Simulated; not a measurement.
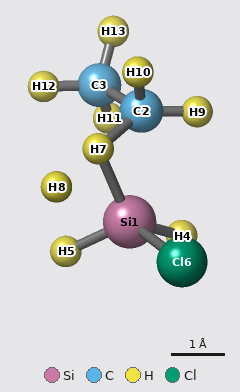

This is the input geometry for a constrained relaxation of C2H9ClSi. The picture is a ball-and-stick view, seen from a free direction.

The reaction that was planned forms Si1–H8, C2–H7 and breaks Si1–C2, H7–H8 (atoms numbered from 1 in input order).

Computed with RKS PBE0-D4/def2-SVP.

Input
```yaml
crystal:
  periodic: [false, false, false]
  atoms:
    - {symbol: Si, position_ang: [-0.821000, 0.962900, 0.712000]}
    - {symbol: C, position_ang: [0.234200, -0.797000, 0.134700]}
    - {symbol: C, position_ang: [0.479800, -0.709700, -1.362100]}
    - {symbol: H, position_ang: [-2.136300, 0.464100, 0.226600]}
    - {symbol: H, position_ang: [-0.616000, 2.153700, -0.081000]}
    - {symbol: Cl, position_ang: [-1.179800, 0.974600, 2.690000]}
    - {symbol: H, position_ang: [0.745900, 0.329900, 0.749500]}
    - {symbol: H, position_ang: [1.148400, 1.430700, 1.209700]}
    - {symbol: H, position_ang: [-0.584600, -1.484900, 0.340600]}
    - {symbol: H, position_ang: [1.099900, -1.272700, 0.616400]}
    - {symbol: H, position_ang: [-0.419000, -0.391100, -1.883700]}
    - {symbol: H, position_ang: [1.264700, 0.012100, -1.580400]}
    - {symbol: H, position_ang: [0.784000, -1.672600, -1.772300]}
basis:
  gaussian: {orbitals: def2-SVP}
hamiltonian: {xc: pbe0, dispersion: d4}
relax: {f_tol: 0.04, max_steps: 150, escape_saddle: false, constraints: [{distance: [0, 7]}, {distance: [1, 6]}, {distance: [0, 1]}, {distance: [6, 7]}]}
```

Run as
```bash
dft run in.yaml --threads 8 --pin off --events-out ev --progress --plain --max-ram 19148MiB
```

Q: Where does the constrained relaxation end?

A: The largest move after the best rigid fit is that of H8, 0.26 Å. By element the largest moves are H 0.26 Å, Cl 0.25 Å, C 0.07 Å, Si 0.03 Å. Among the contacts that change: Si1–Cl6 2.010 → 2.067 Å, Si1–H5 1.445 → 1.482 Å, Si1–H7 1.690 → 1.714 Å, Si1–H4 1.488 → 1.507 Å. Among the angles between lasting bonds that change: H7–C2–H10 82.3° → 73.1°, H7–C2–H9 135.2° → 126.7°, C3–C2–H7 109.4° → 116.3°. Over 7 geometry steps the energy falls by 0.143 eV. Largest force component left free by the constraints: 1.1 eV/Å at the start, 0.038 eV/Å at the end. Cost: 6 s on 8 threads of Intel Xeon 6975P-C, with other jobs on the host.

Final geometry:

```xyz
13

Si   -0.8030    0.9412    0.7156
C     0.2681   -0.7946    0.0962
C     0.4256   -0.7017   -1.4106
H    -2.1037    0.3975    0.1837
H    -0.4509    2.1056   -0.1306
Cl   -1.3329    1.1763    2.7000
H     0.7675    0.2640    0.8308
H     1.1169    1.3098    1.4389
H    -0.4985   -1.5196    0.4216
H     1.2033   -1.1472    0.5756
H    -0.5255   -0.4387   -1.8990
H     1.1680    0.0649   -1.6829
H     0.7653   -1.6574   -1.8393
```

After the run, drawn alike:

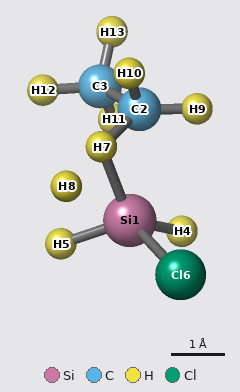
